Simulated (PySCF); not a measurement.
Input

```
{"job": {"kind": "nmr", "xc": "PBE0", "basis": "pcSseg-1"}, "charge": 0, "multiplicity": 1}
C     -1.789141    -0.999265    -0.555683
C     -1.041509     0.018516    -0.251357
F     -1.527356     0.908207     0.633483
C      0.270105     0.367175    -0.635769
Si     1.477136     0.301037     0.894952
F      2.921235     0.781422     0.440682
H     -2.858529    -1.142357    -0.163823
H     -1.457652    -1.599899    -1.388283
H      0.453119     1.340602    -1.048822
H      0.516535    -0.390271    -1.488882
H      1.105964     1.566594     1.565896
H      1.681413    -0.955241     1.782372
```

Launched as:

```sh
OMP_NUM_THREADS=1 python probes_run.py task.json out
```

Geometry: GFN2-xTB, normal-mode sample at 600 K.

Level of theory: PySCF, PBE0/pcSseg-1, SCF density, gas phase, non-relativistic.

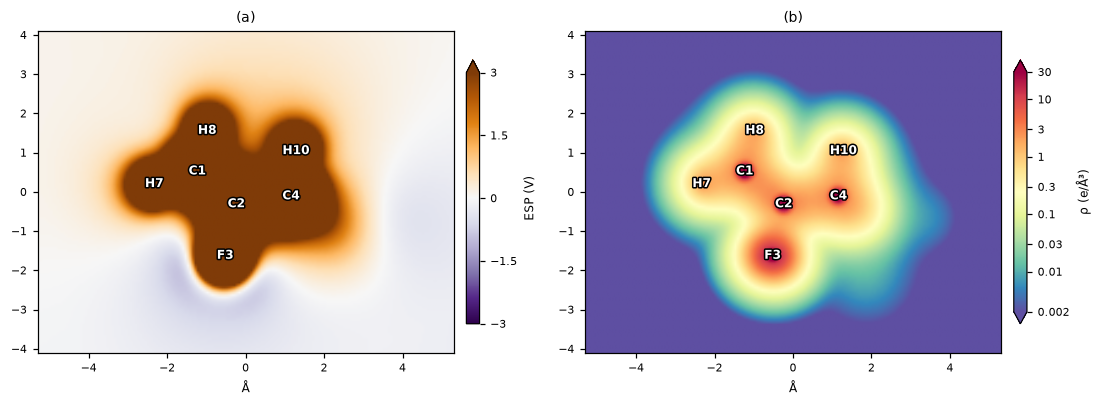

C3H6F2Si (SMILES C=C(F)C[SiH2]F). (a) molecular electrostatic potential; (b) electron density on the plane of atoms C1, C2 and F3.

> What does the map show?

The section cuts through C, F and H sites.
C–C (1.30 Å): ρ is about 2.5 e/Å³ halfway.
C–F (1.35 Å): ρ is about 2.3 e/Å³ halfway, with its minimum of 1.8 e/Å³ about 0.5 Å from C.
C–H (1.08 Å): ρ at the midpoint is about 2 e/Å³.
C–C (1.41 Å): the density is about 2 e/Å³ at the midpoint.
Outside the dense part of the molecule the potential is most negative (−0.9 V) near F3.

Run time: the PBE0/pcSseg-1 NMR shielding run behind this (12 atoms in its input) needed 30 s of wall time on one thread of Arm Neoverse N1, with a peak memory of 0.68 GiB. The host was shared with other jobs, which can slow a run.
